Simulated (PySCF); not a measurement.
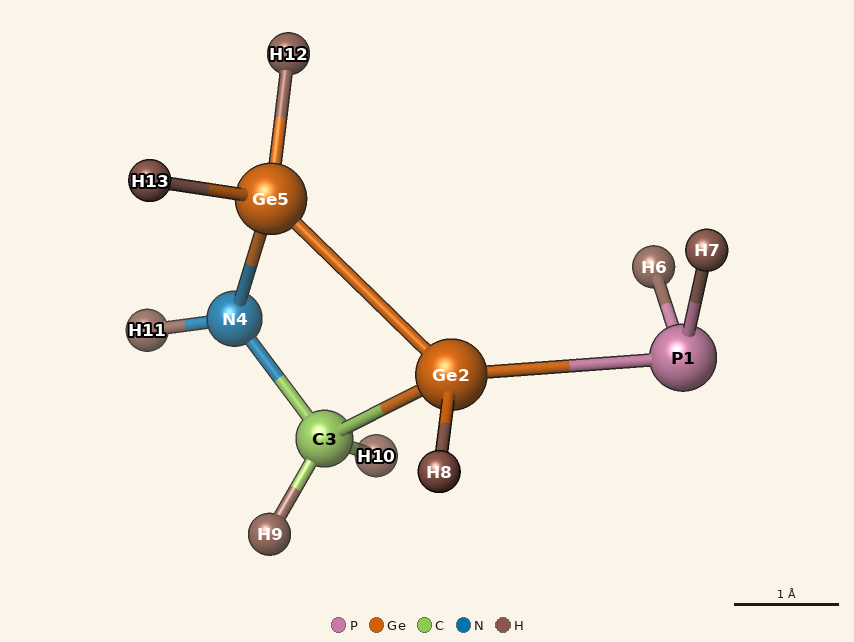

Orthographic view. Distant atoms are faded towards the background colour. The computed structure is the end point of a GFN2-xTB optimisation. No frequency run is at hand to confirm it as a minimum.

Write a Z-matrix (Å, degrees) in the order of the atom numbers, with these reference atoms: 2 to 1; 3 to 2, 1; 4 to 3, 2, 1; 5 to 4, 3, 2; 6 to 1, 2, 3; 7 to 1, 6, 2; 8 to 2, 3, 4; 9 to 3, 4, 5; 10 to 3, 9, 4; 11 to 4, 3, 9; 12 to 5, 4, 11; 13 to 5, 12, 4.

```
P  
Ge   1   2.321
C    2   2.019   1   115.6
N    3   1.453   2    98.3   1  -120.4
Ge   4   1.820   3   111.6   2    -7.4
H    1   1.389   2    91.7   3    57.2
H    1   1.388   6    92.1   2   -93.3
H    2   1.544   3   110.1   4   116.7
H    3   1.097   4   113.1   5   112.0
H    3   1.097   9   107.0   4  -123.1
H    4   1.008   3   115.6   9   -48.5
H    5   1.536   4   108.5  11   -73.3
H    5   1.539  12   102.9   4  -120.5
```

Run time: the TDDFT wB97X-D/def2-SVPD run behind this (13 atoms in its input) needed 93 s of wall time on one thread of Arm Neoverse V1, with a peak memory of 0.85 GiB. The host was shared, so the time is rough.
